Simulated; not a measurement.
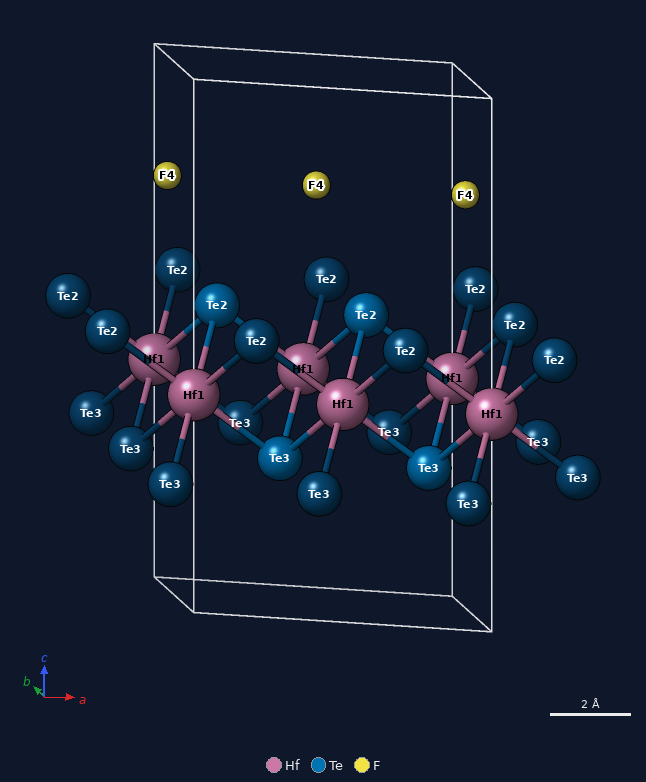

Fig. 1: The input geometry (ball-and-stick view of the 2 × 1 repeat of the cell, with the vacuum cut short, seen slightly off an axis; neighbours outside the cell are drawn fainter; atoms are numbered from 1 in the order of the input). An atom can appear more than once, as a periodic image.

**Single-point calculation, with input and output: HfTe₂F (part 1 of 3)**

HfTe₂F (slab, 4 atoms in the cell), computed with DFT PBE+D3(BJ), scalar-relativistic, plane waves, PAW, PAW set soft_1.

The run did not end well. Figures and captions count atoms from 1; the log counts them from 0 in places.

## What the program printed
```
Engine: dft, x86_64-unknown-linux-gnu
Pseudopotentials: kind: paw
Pseudopotential: Hf, paw, valence charge 26, recommended cutoff 420 eV (normal), [file]
Pseudopotential: Te, paw, valence charge 16, recommended cutoff 420 eV (normal), [file]
Pseudopotential: F, paw, valence charge 7, recommended cutoff 420 eV (normal), [file]
Functional definition: PBE
  parameter kappa = 0.804
  parameter beta = 0.06672455060314922
  exchange = pbe_x(kappa = kappa, mu = beta*pi^2/3)
  correlation = pbe_c(beta = beta)
Crystal: 4 atoms, lattice volume = 275.850 Å³
Basis set: ecut = 420 eV, 5445 PW (Γ), exchange–correlation on 54×54×288 points (8 copies of the dense FFT grid, shifted against one another)
Bands: 40, of which v1, the nominal top of the filled ones, is band 33 counted from 1 (32 counted from 0)
Symmetry: 1 space group operations
k-points: 41 of 81 (time reversal used)
Non-local potential: Hf, projectors of the file, l = 0: 3, l = 1: 2, l = 2: 2, l = 3: 3
Non-local potential: Te, projectors of the file, l = 0: 2, l = 1: 2, l = 2: 2, l = 3: 1
Non-local potential: F, projectors of the file, l = 0: 2, l = 1: 2, l = 2: 1
PAW form: soft (Blöchl's): semilocal exchange-correlation on the pseudo side does not see the compensation charge
PAW one-centre angular grid: Hf, 590 points (default); XC on 64 Gauss nodes
PAW one-centre angular grid: Te, 590 points (default); XC on 64 Gauss nodes
PAW one-centre angular grid: F, 110 points (default); XC on 64 Gauss nodes
Starting moments: Σ|m| = 1 μB on 1 of 4 sites
Initial wavefunctions: pseudopotential atomic-orbital guess
Functional: x = pbe(κ = 0.804, μ = 0.2195149727645171), c = pbe(β = 0.06672455060314922)
```

Cost: the PBE+D3(BJ) single point behind this (4 atoms in its input) was stopped at its time limit after 5.2 min of wall time on one thread of Intel Xeon 6975P-C (Granite Rapids), with a peak memory of 1.9 GiB. The command was `dft run input.yaml --threads 1 --pin off --max-ram 3072MiB --backend cpu --events-out ev --progress --plain --runs-dir out`. The host was shared, and the program was a development build.
